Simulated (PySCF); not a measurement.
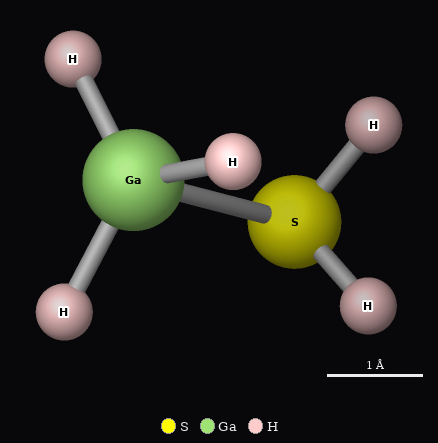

**Figure 1.** The structure (ball-and-stick view, seen at a tilt). Sticks mark near contacts. Bond lengths as drawn: Ga–H 1.57 to 1.58 Å, Ga–S 2.60 Å and H–S 1.34 Å.

**Run report: GaH₅S, polarizability calculation**

- system: GaH₅S, SMILES [SH2+][GaH3-]
- method: CAM-B3LYP/def2-SVP, RKS (PySCF 2.14.0)

The geometry comes from this level: PBE0-D4/def2-TZVP.

**Input file (job.py)**
```python
import numpy
from pyscf import gto, dft
from pyscf.prop.polarizability import rks

mol = gto.Mole()
mol.atom = '''
S     -1.501387    -2.459668     0.150989
Ga     0.343174     2.077565    -0.214862
H     -0.154202    -3.209133     2.167894
H      0.079557    -3.597283    -1.477199
H     -0.758347     2.577020    -2.933233
H     -1.110214     3.132788     2.156933
H      3.217070     1.350020     0.063117
'''
mol.max_memory = 1860
mol.basis = 'def2-svp'
mol.unit = 'bohr'
mol.verbose = 3
mol.build()

ks = dft.RKS(mol, xc='cam-b3lyp')
ks.conv_tol = 1e-10
ks.grids.level = 4
ks.kernel()
if not ks.converged:
    ks = ks.newton().run(ks.mo_coeff, ks.mo_occ)

etot = ks.e_tot
print('Final energy', etot)
pol = rks.Polarizability(ks)
alpha = pol.polarizability()
print('isotropic polarizability %.4f bohr^3' % (numpy.trace(alpha) / 3))
alpha_w = pol.polarizability_with_freq(freq=0.0774)
```

Launched with:
```bash
OMP_NUM_THREADS=1 python job.py
```

**Output**
```
converged SCF energy = -2325.77424059429
Final energy -2325.774240594295
isotropic polarizability 46.3337 bohr^3
```

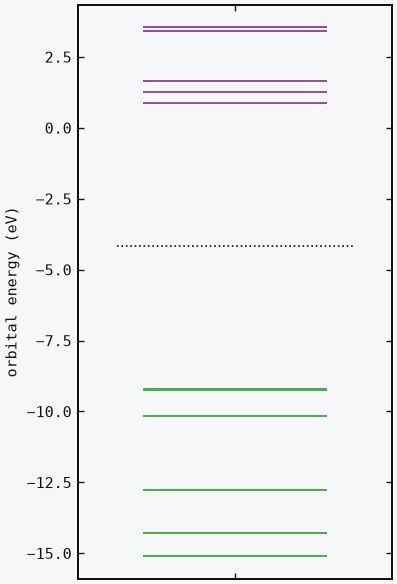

**Figure 2.** Orbital energies near the frontier; the dotted line parts filled from empty levels, and levels within 0.02 eV of each other stand side by side. Highest filled −9.19 eV, lowest empty 0.86 eV, 10.05 eV apart.

**Results in brief**

| quantity | value |
| --- | --- |
| outcome | converged |
| total energy | −2325.774241 hartree |
| basis functions | 75 |
| HOMO | −9.19 eV |
| LUMO | 0.86 eV |
| dipole moment | 3.56 D |
| hardware | 1 thread of Intel Xeon (Granite Rapids), 16 GiB of memory available, shared host |
| wall time | 6 min |
| peak memory | 0.44 GiB |
